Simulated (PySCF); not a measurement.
**NMR shielding calculation of C$_{5}$H$_{14}$OSi**

System: C$_{5}$H$_{14}$OSi, SMILES CC(C)(C)CO[SiH3].
Method: GIAO OLYP/pcseg-1 NMR shielding, non-relativistic, gas phase (PySCF 2.14.0).

Some settings of this run were made unusual or wrong on purpose. The geometry comes from this level: GFN2-xTB. Figures and captions count atoms from 1; the log counts them from 0 in places.

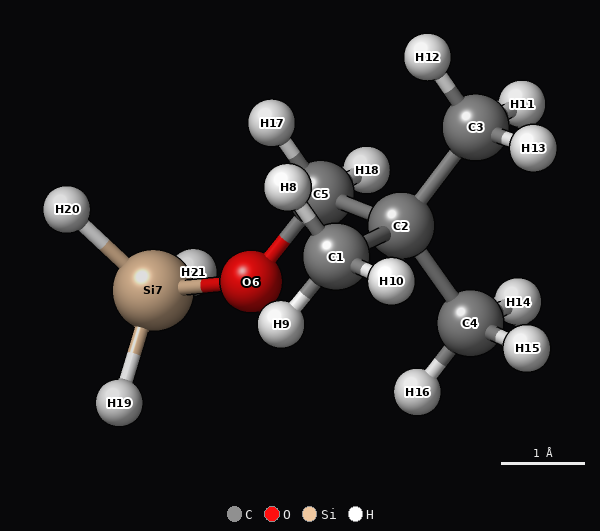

*The structure (ball-and-stick view, seen at a tilt; atoms are numbered from 1 in the order of the input).*

**Input file**
```
{"job": {"kind": "nmr", "xc": "OLYP", "basis": "pcseg-1", "pop": false, "grid": 0, "scf": {"max_cycle": 94}}, "charge": 0, "multiplicity": 1}
C     -1.100770     1.327661    -0.417901
C     -0.837499    -0.090074     0.092192
C     -1.909731    -0.486233     1.108311
C     -0.839676    -1.074029    -1.078774
C      0.537634    -0.129622     0.778920
O      1.545459     0.227210    -0.118796
Si     3.140840     0.343593     0.100822
H     -1.114292     2.033969     0.409859
H     -0.317993     1.623946    -1.111209
H     -2.059106     1.375765    -0.929688
H     -1.730591    -1.490531     1.486208
H     -1.915358     0.201572     1.951188
H     -2.891378    -0.464994     0.641169
H     -0.666174    -2.088123    -0.724392
H     -1.795619    -1.046918    -1.596368
H     -0.052754    -0.815423    -1.782268
H      0.544971     0.560895     1.632207
H      0.729722    -1.139377     1.164433
H      3.527343     0.754161    -1.239131
H      3.472300     1.332695     1.132875
H      3.723751    -0.939199     0.510237
```

The first line tells a small driver script what to run in PySCF; the rest is the geometry in Å.

Run as:
```bash
OMP_NUM_THREADS=1 python <driver script> task.json out
```

**What the program printed**
```
final grid: 16824 points
cycle   1  E = -563.2752835955  dE =  3.947e-01  |g| = 8.184e-01  |ddm| = 4.286e+00
cycle   2  E = -562.7784411708  dE =  4.968e-01  |g| = 1.712e+00  |ddm| = 3.147e+00
cycle   3  E = -563.4210924786  dE = -6.427e-01  |g| = 2.284e-01  |ddm| = 2.498e+00
cycle   4  E = -563.4321518277  dE = -1.106e-02  |g| = 7.902e-02  |ddm| = 3.168e-01
cycle   5  E = -563.4335679136  dE = -1.416e-03  |g| = 1.806e-02  |ddm| = 9.657e-02
cycle   6  E = -563.4336354385  dE = -6.752e-05  |g| = 8.369e-03  |ddm| = 2.853e-02
cycle   7  E = -563.4336518194  dE = -1.638e-05  |g| = 8.352e-04  |ddm| = 8.641e-03
cycle   8  E = -563.4336519813  dE = -1.619e-07  |g| = 3.054e-04  |ddm| = 1.510e-03
cycle   9  E = -563.4336520027  dE = -2.145e-08  |g| = 1.084e-04  |ddm| = 4.536e-04
cycle  10  E = -563.4336520055  dE = -2.797e-09  |g| = 1.636e-05  |ddm| = 1.221e-04
cycle  11  E = -563.4336520056  dE = -6.708e-11  |g| = 5.064e-06  |ddm| = 2.952e-05
converged SCF energy = -563.4336520056

GIAO shielding tensors (ppm)
atom      isotropic    diamagn.    paramagn.     s11        s22        s33       span
  0 C      163.791     247.028     -83.236    143.820    157.323    190.232     46.413
  1 C      150.852     246.340     -95.487    145.558    148.890    158.109     12.550
  2 C      162.669     246.571     -83.902    146.051    150.034    191.921     45.870
  3 C      163.790     246.998     -83.208    143.820    157.005    190.546     46.726
  4 C      112.513     243.609    -131.096     85.523    106.523    145.494     59.971
  5 O      308.004     398.671     -90.667    266.592    328.351    329.068     62.476
  6 Si     380.239     881.483    -501.244    332.687    336.311    471.721    139.034
  7 H       31.197      31.737      -0.539     27.946     28.170     37.475      9.529
  8 H       30.105      31.698      -1.593     25.660     29.694     34.961      9.300
  9 H       31.114      31.558      -0.445     27.559     28.928     36.855      9.296
 10 H       31.050      30.944       0.106     27.347     28.557     37.246      9.899
 11 H       31.053      30.952       0.101     27.354     28.553     37.253      9.899
 12 H       30.824      30.625       0.199     27.424     28.340     36.707      9.283
 13 H       31.200      31.783      -0.583     27.951     28.165     37.483      9.532
 14 H       31.113      31.607      -0.494     27.557     28.927     36.855      9.299
 15 H       30.104      31.723      -1.619     25.658     29.699     34.955      9.297
 16 H       28.372      32.523      -4.151     23.683     29.873     31.561      7.878
 17 H       28.377      32.509      -4.132     23.689     29.878     31.563      7.874
 18 H       26.866      30.172      -3.306     22.768     25.379     32.453      9.684
 19 H       26.789      29.684      -2.895     23.352     24.912     32.104      8.753
 20 H       26.785      29.699      -2.914     23.347     24.906     32.102      8.756
```

**What the run reported**

```csv
quantity,value
outcome,converged
total energy,−563.433652 hartree
HOMO,−6.40 eV
LUMO,−0.32 eV
dipole moment,0.85 D
"isotropic shielding, C",112.5 to 163.8 ppm
"isotropic shielding, O",308.0 ppm
"isotropic shielding, Si",380.2 ppm
"isotropic shielding, H",26.8 to 31.2 ppm
hardware,"1 CPU thread, shared host"
wall time,39 s
peak memory,0.69 GiB
```

**What went wrong**

Some settings of this run were drawn to be unusual or wrong; see grid = 0. It converged; results that depend on the unusual settings are not reference values.

Hardware used: one thread of Intel Xeon Platinum 8259CL. The machine was shared with other jobs.
